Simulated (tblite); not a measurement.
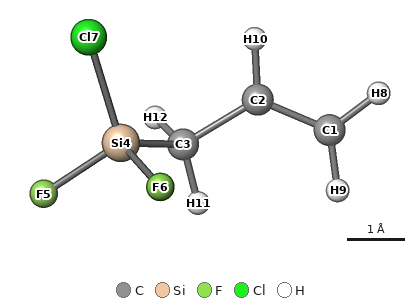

The structure as given in the input (ball-and-stick view, seen at a tilt; atoms are numbered from 1 in the order of the input). Bond lengths as drawn: Cl–Si 2.02 Å, C–C 1.38 to 1.54 Å, C–H 1.08 to 1.10 Å, C–Si 1.80 Å and F–Si 1.64 to 1.67 Å.

**C$_{3}$H$_{5}$ClF$_{2}$Si: geometry relaxation (part 1 of 3)**

The run: geometry relaxation of C$_{3}$H$_{5}$ClF$_{2}$Si, SMILES C=CC[Si](F)(F)Cl. Method and program: GFN2-xTB, R-SCC, ddCPCM solvent (tblite 0.8.0).

The geometry: force field.

## The program's output
```
step      energy/Eh       max grad     grad norm
   0    -24.831329456    4.789e-02    1.176e-01
   1    -24.839466371    3.586e-02    6.352e-02
   2    -24.841423207    8.535e-03    2.482e-02
   3    -24.842178114    1.148e-02    2.108e-02
   4    -24.843025204    9.074e-03    1.879e-02
   5    -24.843990210    6.320e-03    1.466e-02
   6    -24.844187274    9.730e-03    2.447e-02
   7    -24.844619170    3.231e-03    7.897e-03
   8    -24.844719711    1.574e-03    4.799e-03
   9    -24.844811791    1.706e-03    4.792e-03
  10    -24.844855350    3.357e-03    8.237e-03
  11    -24.844903660    8.591e-04    2.518e-03
  12    -24.844916122    8.065e-04    2.008e-03
  13    -24.844931638    1.143e-03    2.335e-03
  14    -24.844953801    1.135e-03    2.259e-03
  15    -24.844956749    1.212e-03    2.601e-03
  16    -24.844963775    5.004e-04    1.224e-03
  17    -24.844967312    4.420e-04    9.409e-04
  18    -24.844974026    6.925e-04    1.429e-03
  19    -24.844981315    7.295e-04    1.706e-03
  20    -24.844987191    2.474e-03    3.746e-03
  21    -24.844999267    5.165e-04    1.476e-03
  22    -24.845003086    3.801e-04    7.970e-04
  23    -24.845005920    4.966e-04    8.906e-04
  24    -24.845008518    3.754e-04    1.166e-03
  25    -24.845012038    3.314e-04    9.419e-04
  26    -24.845015474    6.006e-04    1.396e-03
  27    -24.845019290    5.734e-04    1.360e-03
  28    -24.845023700    4.837e-04    1.367e-03
  29    -24.845034448    1.168e-03    2.446e-03
  30    -24.845050944    1.251e-03    2.164e-03
  31    -24.845069678    1.506e-03    2.366e-03
  32    -24.845077265    1.038e-03    2.944e-03
  33    -24.845086797    5.700e-04    1.449e-03
  34    -24.845093294    4.748e-04    1.219e-03
  35    -24.845103661    4.437e-04    1.372e-03
  36    -24.845112288    1.074e-03    2.189e-03
  37    -24.845117546    7.234e-04    1.635e-03
  38    -24.845121024    2.361e-04    7.560e-04
  39    -24.845122911    2.323e-04    7.247e-04
  40    -24.845124926    4.998e-04    1.138e-03
  41    -24.845127077    3.175e-04    7.236e-04
  42    -24.845128423    2.675e-04    7.426e-04
  43    -24.845129276    2.268e-04    6.167e-04
  44    -24.845129836    1.735e-04    4.961e-04
  45    -24.845131274    1.535e-04    3.764e-04
  46    -24.845131658    2.346e-04    5.236e-04
  47    -24.845132071    1.260e-04    3.444e-04
  48    -24.845132457    8.744e-05    2.401e-04
converged: True - CONVERGENCE: NORM OF PROJECTED GRADIENT <= PGTOL
final geometry (angstrom)
C      1.228612    -0.612291     1.593220
C      1.079867    -0.144622     0.368854
C     -0.005764    -0.581068    -0.571734
Si    -1.276817     0.778195    -0.889976
F     -2.498145     0.242895    -1.791062
F     -2.096339     1.133770     0.447695
Cl    -0.630705     2.490906    -1.670234
H      2.019730    -0.274232     2.239920
H      0.564688    -1.356618     2.001098
H      1.754808     0.606127    -0.017712
H     -0.513060    -1.455506    -0.158603
H      0.450025    -0.882955    -1.517564
Energy: -15590.55664645 kcal/mol
HOMO -10.9070 eV
LUMO -5.6836 eV, gap 5.2234 eV
Dipole moment: 2.8721 D, components 2.3920 -1.5876 -0.0841
Charges: C1=-0.1006 C2=-0.0329 C3=-0.1412 Si4=+0.6782 F5=-0.2680 F6=-0.2675 Cl7=-0.1744 H8=+0.0406 H9=+0.0438 H10=+0.0452 H11=+0.0859 H12=+0.0908
```

## Trajectory as extended XYZ (Å, eV, eV/Å), 39 of the 49 frames kept, from step=0 to step=48
```
12
Properties=species:S:1:pos:R:3:forces:R:3 step=0 energy=-675.69490
C     1.3360   -0.7070    1.5951   -0.8080   1.9148  -2.4627
C     1.0230   -0.0826    0.4046    0.4202  -1.3651   2.3311
C    -0.1155   -0.5092   -0.5365    2.2363  -1.4102   1.2632
Si   -1.3304    0.7703   -0.9106   -1.9417   1.3740  -0.6379
F    -2.4555    0.1061   -1.9474    0.6997   0.7208   0.9597
F    -2.1662    1.1910    0.4394    0.2718  -0.2000  -0.9657
Cl   -0.5396    2.4238   -1.7610   -0.3946  -0.3142   0.2174
H     2.1483   -0.2988    2.1971   -0.3642  -0.4187  -0.2374
H     0.7016   -1.4754    2.0023    0.2260  -0.0566  -0.0335
H     1.6688    0.7417    0.1018   -0.3665  -0.2853  -0.1513
H    -0.5909   -1.4013   -0.0998    0.1386   0.1919  -0.1584
H     0.3973   -0.8140   -1.4511   -0.1177  -0.1514  -0.1244
12
Properties=species:S:1:pos:R:3:forces:R:3 step=1 energy=-675.91631
C     1.3250   -0.6808    1.5614    0.0491  -0.5233   1.8441
C     1.0287   -0.1013    0.4365   -0.2011   0.8524  -1.6195
C    -0.0849   -0.5285   -0.5192    0.6672   0.1484   0.6013
Si   -1.3569    0.7891   -0.9193   -0.0374   0.0214  -0.1667
F    -2.4459    0.1159   -1.9343    0.2785   0.4974   0.5933
F    -2.1625    1.1883    0.4262   -0.0423  -0.0489  -0.5408
Cl   -0.5450    2.4195   -1.7580   -0.3259  -0.1264   0.1153
H     2.1433   -0.3045    2.1939   -0.5012  -0.3729  -0.4015
H     0.7047   -1.4762    2.0018    0.5012   0.3727  -0.3504
H     1.6638    0.7378    0.0997   -0.4976  -0.5130   0.0010
H    -0.5890   -1.3987   -0.1020    0.0653  -0.1270  -0.0038
H     0.3957   -0.8161   -1.4528    0.0442  -0.1808  -0.0722
12
Properties=species:S:1:pos:R:3:forces:R:3 step=3 energy=-675.99010
C     1.3199   -0.6785    1.5783   -0.2747   0.3024  -0.1057
C     1.0290   -0.0956    0.4241    0.1280  -0.1916   0.2656
C    -0.0669   -0.5290   -0.5057   -0.0722   0.1429  -0.0857
Si   -1.3601    0.7925   -0.9239    0.5902  -0.1789   0.0900
F    -2.4391    0.1285   -1.9192   -0.0610   0.2530   0.2554
F    -2.1634    1.1869    0.4119   -0.1802   0.0192  -0.2867
Cl   -0.5534    2.4163   -1.7550   -0.2385   0.0177   0.0355
H     2.1333   -0.3131    2.1864   -0.0719  -0.1270  -0.0155
H     0.7148   -1.4703    1.9953    0.1410  -0.0101  -0.1026
H     1.6533    0.7279    0.0981   -0.1352  -0.0608  -0.1553
H    -0.5865   -1.4007   -0.1022    0.1537  -0.0439   0.0357
H     0.3961   -0.8205   -1.4541    0.0208  -0.1227   0.0693
12
Properties=species:S:1:pos:R:3:forces:R:3 step=4 energy=-676.01315
C     1.3117   -0.6709    1.5835   -0.1758   0.2702  -0.2670
C     1.0315   -0.0973    0.4243    0.0389  -0.2144   0.2824
C    -0.0612   -0.5270   -0.5025   -0.1399  -0.0960  -0.1735
Si   -1.3474    0.7902   -0.9233    0.4666  -0.1060   0.1409
F    -2.4381    0.1395   -1.9073   -0.1264   0.1599   0.1488
F    -2.1682    1.1868    0.3994   -0.1786   0.0275  -0.1997
Cl   -0.5625    2.4156   -1.7531   -0.1531   0.1197  -0.0204
H     2.1279   -0.3193    2.1832    0.0993  -0.0007   0.1343
H     0.7219   -1.4685    1.9904   -0.0515  -0.1769   0.0056
H     1.6462    0.7229    0.0936    0.0248   0.1038  -0.1757
H    -0.5816   -1.4022   -0.1016    0.1563   0.0087   0.0337
H     0.3967   -0.8251   -1.4527    0.0392  -0.0957   0.0906
12
Properties=species:S:1:pos:R:3:forces:R:3 step=5 energy=-676.03941
C     1.2985   -0.6564    1.5903   -0.0421   0.0225  -0.2403
C     1.0315   -0.1008    0.4215    0.1685  -0.0765   0.3250
C    -0.0537   -0.5352   -0.5009   -0.1165  -0.0505  -0.2384
Si   -1.3211    0.7866   -0.9180    0.1693  -0.0060   0.0374
F    -2.4402    0.1613   -1.8839   -0.1420   0.0524   0.0290
F    -2.1808    1.1874    0.3735   -0.1690   0.0555   0.0025
Cl   -0.5797    2.4215   -1.7522   -0.0365   0.2013  -0.0648
H     2.1257   -0.3266    2.1856    0.0884   0.0918   0.1575
H     0.7270   -1.4751    1.9849   -0.0977  -0.0989   0.0134
H     1.6387    0.7209    0.0808    0.0640   0.1101  -0.1190
H    -0.5693   -1.4034   -0.0996    0.0053  -0.1774   0.1172
H     0.4002   -0.8355   -1.4481    0.1084  -0.1244  -0.0195
12
Properties=species:S:1:pos:R:3:forces:R:3 step=6 energy=-676.04478
C     1.2886   -0.6545    1.5960    0.4592   0.1418   0.0252
C     1.0458   -0.0977    0.4293   -0.4637  -0.2636  -0.3332
C    -0.0478   -0.5407   -0.5111    0.0858  -0.5004   0.3868
Si   -1.2985    0.7859   -0.9166   -0.2032   0.2097   0.1061
F    -2.4484    0.1843   -1.8605   -0.1346  -0.0197  -0.0858
F    -2.2020    1.1918    0.3536    0.0395   0.0138  -0.0609
Cl   -0.5957    2.4405   -1.7558   -0.0087   0.1240  -0.0237
H     2.1240   -0.3274    2.1942   -0.0985   0.0247   0.0881
H     0.7287   -1.4803    1.9780   -0.2177  -0.1890   0.0717
H     1.6327    0.7212    0.0645    0.2362   0.2261  -0.0232
H    -0.5633   -1.4236   -0.0876    0.2179   0.3223  -0.1555
H     0.4127   -0.8548   -1.4502    0.0878  -0.0898   0.0043
12
Properties=species:S:1:pos:R:3:forces:R:3 step=8 energy=-676.05926
C     1.2969   -0.6546    1.5938    0.0703  -0.0794  -0.0355
C     1.0395   -0.1022    0.4243    0.0378   0.0051  -0.0630
C    -0.0472   -0.5509   -0.5065    0.0292   0.0152  -0.0314
Si   -1.3022    0.7899   -0.9146   -0.0464   0.0013  -0.0255
F    -2.4528    0.1844   -1.8624   -0.0470   0.0308  -0.0114
F    -2.2028    1.1931    0.3531   -0.0150   0.0390   0.0113
Cl   -0.5962    2.4457   -1.7569   -0.0330   0.0569   0.0097
H     2.1232   -0.3249    2.1990   -0.0473   0.0436   0.0726
H     0.7239   -1.4834    1.9789   -0.0054   0.0492  -0.0280
H     1.6376    0.7255    0.0639   -0.0010  -0.0478   0.0374
H    -0.5588   -1.4194   -0.0894    0.0249  -0.0329   0.0115
H     0.4158   -0.8586   -1.4494    0.0330  -0.0809   0.0523
12
Properties=species:S:1:pos:R:3:forces:R:3 step=9 energy=-676.06177
C     1.3020   -0.6573    1.5918   -0.0303  -0.0708  -0.0415
C     1.0413   -0.1036    0.4224    0.0855   0.0064  -0.0028
C    -0.0449   -0.5550   -0.5079   -0.0129   0.0703  -0.0197
Si   -1.3023    0.7916   -0.9148   -0.0110  -0.0349  -0.0335
F    -2.4580    0.1893   -1.8600   -0.0182   0.0355  -0.0054
F    -2.2075    1.1961    0.3506    0.0197   0.0290  -0.0037
Cl   -0.6001    2.4536   -1.7578   -0.0499  -0.0072   0.0401
H     2.1206   -0.3221    2.2053   -0.0487   0.0243   0.0364
H     0.7216   -1.4837    1.9772    0.0535   0.0877  -0.0498
H     1.6389    0.7258    0.0623   -0.0182  -0.0725   0.0424
H    -0.5556   -1.4233   -0.0872    0.0208  -0.0058  -0.0026
H     0.4209   -0.8668   -1.4480    0.0097  -0.0620   0.0401
12
Properties=species:S:1:pos:R:3:forces:R:3 step=10 energy=-676.06295
C     1.3044   -0.6630    1.5875    0.1562   0.1624   0.0487
C     1.0460   -0.1060    0.4199   -0.0160  -0.0323   0.0040
C    -0.0448   -0.5579   -0.5079    0.1119   0.1726  -0.1147
Si   -1.3028    0.7917   -0.9159    0.0221  -0.0606  -0.0393
F    -2.4642    0.1958   -1.8584   -0.0044   0.0244  -0.0106
F    -2.2096    1.2002    0.3469    0.0262   0.0221   0.0154
Cl   -0.6071    2.4598   -1.7557   -0.0422  -0.0287   0.0431
H     2.1158   -0.3181    2.2133   -0.1286  -0.0416  -0.0745
H     0.7224   -1.4798    1.9729   -0.0479  -0.0872   0.0140
H     1.6405    0.7233    0.0628    0.0270  -0.0156   0.0061
H    -0.5497   -1.4236   -0.0869   -0.0679  -0.1003   0.0634
H     0.4259   -0.8778   -1.4445   -0.0364  -0.0154   0.0443
12
Properties=species:S:1:pos:R:3:forces:R:3 step=11 energy=-676.06427
C     1.3067   -0.6616    1.5876   -0.0085   0.0381   0.0143
C     1.0466   -0.1066    0.4194    0.0149   0.0004   0.0097
C    -0.0427   -0.5565   -0.5096    0.0114   0.0442  -0.0011
Si   -1.3024    0.7911   -0.9166    0.0125  -0.0415  -0.0226
F    -2.4654    0.1976   -1.8580   -0.0079   0.0150  -0.0172
F    -2.2098    1.2012    0.3462    0.0381   0.0131   0.0074
Cl   -0.6091    2.4606   -1.7548   -0.0364  -0.0226   0.0378
H     2.1133   -0.3180    2.2138   -0.0380  -0.0017  -0.0178
H     0.7219   -1.4806    1.9723    0.0035  -0.0215  -0.0118
H     1.6411    0.7227    0.0627    0.0343  -0.0046   0.0008
H    -0.5495   -1.4253   -0.0858   -0.0168   0.0020   0.0141
H     0.4263   -0.8800   -1.4432   -0.0070  -0.0209  -0.0135
12
Properties=species:S:1:pos:R:3:forces:R:3 step=13 energy=-676.06503
C     1.3062   -0.6603    1.5875   -0.0474  -0.0110   0.0085
C     1.0486   -0.1069    0.4187   -0.0006   0.0236  -0.0062
C    -0.0413   -0.5547   -0.5101   -0.0024  -0.0588   0.0140
Si   -1.3022    0.7882   -0.9183   -0.0102  -0.0065   0.0022
F    -2.4674    0.2001   -1.8593   -0.0140  -0.0011  -0.0202
F    -2.2065    1.2031    0.3456    0.0342  -0.0010   0.0086
Cl   -0.6138    2.4599   -1.7510   -0.0137   0.0129   0.0117
H     2.1095   -0.3171    2.2147    0.0173   0.0192   0.0170
H     0.7225   -1.4810    1.9703   -0.0054  -0.0179  -0.0075
H     1.6442    0.7213    0.0634    0.0403   0.0150  -0.0101
H    -0.5491   -1.4242   -0.0851    0.0001   0.0338   0.0075
H     0.4263   -0.8838   -1.4422    0.0017  -0.0083  -0.0255
12
Properties=species:S:1:pos:R:3:forces:R:3 step=14 energy=-676.06563
C     1.3044   -0.6593    1.5881   -0.0456  -0.0025  -0.0345
C     1.0507   -0.1060    0.4178   -0.0127  -0.0050   0.0123
C    -0.0394   -0.5556   -0.5111   -0.0005  -0.0584   0.0145
Si   -1.3023    0.7849   -0.9199   -0.0142   0.0143   0.0046
F    -2.4706    0.2029   -1.8614   -0.0039  -0.0062  -0.0073
F    -2.2020    1.2049    0.3457    0.0260  -0.0155   0.0113
Cl   -0.6191    2.4611   -1.7471    0.0002   0.0236  -0.0034
H     2.1059   -0.3151    2.2165    0.0273   0.0179   0.0274
H     0.7223   -1.4827    1.9678   -0.0118  -0.0058  -0.0029
H     1.6493    0.7207    0.0632    0.0220   0.0128  -0.0098
H    -0.5489   -1.4227   -0.0829    0.0095   0.0279   0.0081
H     0.4267   -0.8886   -1.4426    0.0036  -0.0031  -0.0203
12
Properties=species:S:1:pos:R:3:forces:R:3 step=15 energy=-676.06571
C     1.3040   -0.6589    1.5874   -0.0232  -0.0404   0.0529
C     1.0509   -0.1062    0.4180   -0.0149   0.0407  -0.0624
C    -0.0390   -0.5557   -0.5113   -0.0101  -0.0558   0.0136
Si   -1.3028    0.7845   -0.9204   -0.0024   0.0134   0.0069
F    -2.4711    0.2031   -1.8620   -0.0038  -0.0064  -0.0046
F    -2.2007    1.2050    0.3462    0.0222  -0.0176   0.0111
Cl   -0.6199    2.4615   -1.7464    0.0008   0.0232  -0.0050
H     2.1053   -0.3146    2.2171    0.0118   0.0107   0.0129
H     0.7220   -1.4829    1.9673   -0.0049   0.0072  -0.0085
H     1.6504    0.7206    0.0633    0.0085  -0.0005  -0.0051
H    -0.5490   -1.4223   -0.0824    0.0117   0.0278   0.0055
H     0.4268   -0.8895   -1.4428    0.0044  -0.0021  -0.0174
12
Properties=species:S:1:pos:R:3:forces:R:3 step=16 energy=-676.06591
C     1.3028   -0.6587    1.5878   -0.0072  -0.0077   0.0142
C     1.0516   -0.1055    0.4173   -0.0112   0.0081  -0.0257
C    -0.0381   -0.5570   -0.5119   -0.0050  -0.0196  -0.0010
Si   -1.3030    0.7831   -0.9211    0.0055   0.0158   0.0009
F    -2.4727    0.2042   -1.8632    0.0052  -0.0045   0.0061
F    -2.1981    1.2055    0.3467    0.0165  -0.0233   0.0123
Cl   -0.6223    2.4628   -1.7448    0.0027   0.0181  -0.0070
H     2.1038   -0.3134    2.2183   -0.0018   0.0015   0.0055
H     0.7216   -1.4837    1.9661   -0.0094   0.0101  -0.0043
H     1.6531    0.7204    0.0631   -0.0062  -0.0066  -0.0036
H    -0.5488   -1.4214   -0.0810    0.0103   0.0095   0.0094
H     0.4271   -0.8918   -1.4435    0.0006  -0.0014  -0.0067
```

Run time: the tblite run behind this (12 atoms in its input) took 14 s (wall time) on one thread of Arm Neoverse N1. The host was shared, so the time is rough.
